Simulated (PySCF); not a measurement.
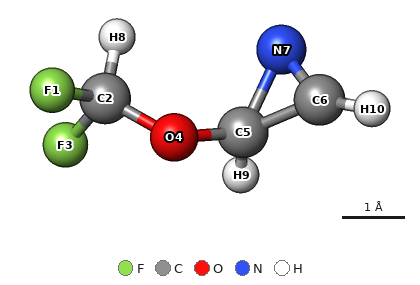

*The structure (ball-and-stick view, seen at a tilt; atoms are numbered from 1 in the order of the input).*

Bond lengths as drawn: C–C 1.45 Å, C–F 1.34 to 1.36 Å, C–H 1.06 to 1.11 Å, C–N 1.25 to 1.48 Å and C–O 1.36 to 1.40 Å.

NMR shielding calculation, with input and output: C$_{3}$H$_{3}$F$_{2}$NO

C$_{3}$H$_{3}$F$_{2}$NO, computed with GIAO PBE/pcSseg-1 NMR shielding, non-relativistic, gas phase (PySCF 2.14.0).

Some settings of this run were made unusual or wrong on purpose. The geometry comes from this level: GFN2-xTB. Figures and captions count atoms from 1; the log counts them from 0 in places.

Input:
```
{"job": {"kind": "nmr", "xc": "PBE", "basis": "pcSseg-1", "pop": false, "scf": {"guess": "random", "max_cycle": 51}}, "charge": 0, "multiplicity": 1}
F     -2.024242     0.619782     1.350375
C     -1.394681     0.377293     0.196842
F     -2.301103    -0.233815    -0.609466
O     -0.336105    -0.433979     0.449799
C      0.604135    -0.509203    -0.587829
C      1.985153    -0.205985    -0.279383
N      1.391324     0.710469    -0.897327
H     -1.122725     1.337634    -0.279901
H      0.314464    -1.158043    -1.405880
H      2.892661    -0.499498     0.187401
```

The first line tells a small driver script what to run in PySCF; the rest is the geometry in Å.

Launch command:
```bash
OMP_NUM_THREADS=1 python <driver script> task.json out
```

What the program printed:
```
start from random orthonormal orbitals
final grid: 95152 points
cycle   1  E = -399.6481279340  dE = -2.759e+02  |g| = 1.658e+01  |ddm| = 1.543e+02
cycle   2  E = -267.7457552647  dE =  1.319e+02  |g| = 1.635e+01  |ddm| = 1.237e+02
cycle   3  E = -376.9369491380  dE = -1.092e+02  |g| = 9.999e+00  |ddm| = 1.239e+02
cycle   4  E = -344.7159657890  dE =  3.222e+01  |g| = 1.374e+01  |ddm| = 2.261e+01
cycle   5  E = -442.4891862487  dE = -9.777e+01  |g| = 3.927e+00  |ddm| = 1.559e+01
cycle   6  E = -435.5787201759  dE =  6.910e+00  |g| = 6.376e+00  |ddm| = 5.769e+00
cycle   7  E = -444.8499871882  dE = -9.271e+00  |g| = 1.293e+00  |ddm| = 4.939e+00
cycle   8  E = -444.7390922175  dE =  1.109e-01  |g| = 1.410e+00  |ddm| = 1.672e+00
cycle   9  E = -445.1628845158  dE = -4.238e-01  |g| = 4.324e-01  |ddm| = 1.056e+00
cycle  10  E = -445.1982854954  dE = -3.540e-02  |g| = 1.639e-01  |ddm| = 3.439e-01
cycle  11  E = -445.2031047881  dE = -4.819e-03  |g| = 4.899e-02  |ddm| = 1.153e-01
cycle  12  E = -445.2035152883  dE = -4.105e-04  |g| = 2.589e-02  |ddm| = 5.194e-02
cycle  13  E = -445.2036167840  dE = -1.015e-04  |g| = 1.204e-02  |ddm| = 2.171e-02
cycle  14  E = -445.2036440775  dE = -2.729e-05  |g| = 2.420e-03  |ddm| = 9.268e-03
cycle  15  E = -445.2036449987  dE = -9.212e-07  |g| = 1.001e-03  |ddm| = 2.651e-03
cycle  16  E = -445.2036451733  dE = -1.746e-07  |g| = 3.819e-04  |ddm| = 8.364e-04
cycle  17  E = -445.2036451960  dE = -2.261e-08  |g| = 8.485e-05  |ddm| = 2.577e-04
cycle  18  E = -445.2036451965  dE = -5.336e-10  |g| = 6.450e-05  |ddm| = 1.011e-04
cycle  19  E = -445.2036451973  dE = -7.952e-10  |g| = 1.126e-05  |ddm| = 5.810e-05
converged SCF energy = -445.2036451973

GIAO shielding tensors (ppm)
atom      isotropic    diamagn.    paramagn.     s11        s22        s33       span
  0 F      260.321     470.256    -209.935    168.103    289.437    323.423    155.320
  1 C       54.644     240.388    -185.744     32.153     63.305     68.475     36.322
  2 F      255.182     472.566    -217.383    179.040    241.937    344.571    165.531
  3 O      177.871     399.636    -221.765    155.576    166.096    211.942     56.366
  4 C      125.306     243.063    -117.757     55.236     89.474    231.209    175.974
  5 C        3.275     257.664    -254.389   -166.955     23.406    153.376    320.331
  6 N     -101.345     323.256    -424.602   -437.045   -167.805    300.814    737.859
  7 H       24.691      28.787      -4.097     21.825     23.897     28.350      6.525
  8 H       27.400      29.310      -1.910     22.039     24.960     35.201     13.162
  9 H       20.986      30.759      -9.773     14.415     23.826     24.717     10.301
```

Outcome:

```tsv
quantity	value
outcome	converged
total energy	−445.203645 hartree
HOMO	−6.90 eV
LUMO	−2.44 eV
dipole moment	3.04 D
isotropic shielding, F	255.2 to 260.3 ppm
isotropic shielding, C	3.3 to 125.3 ppm
isotropic shielding, O	177.9 ppm
isotropic shielding, N	−101.3 ppm
isotropic shielding, H	21.0 to 27.4 ppm
hardware	1 CPU thread, shared host
wall time	17 s
peak memory	0.63 GiB
```

Some settings of this run were drawn to be unusual or wrong. It converged; results that depend on the unusual settings are not reference values.

Hardware: one thread of Intel Xeon Platinum 8488C. The machine was shared with other jobs.
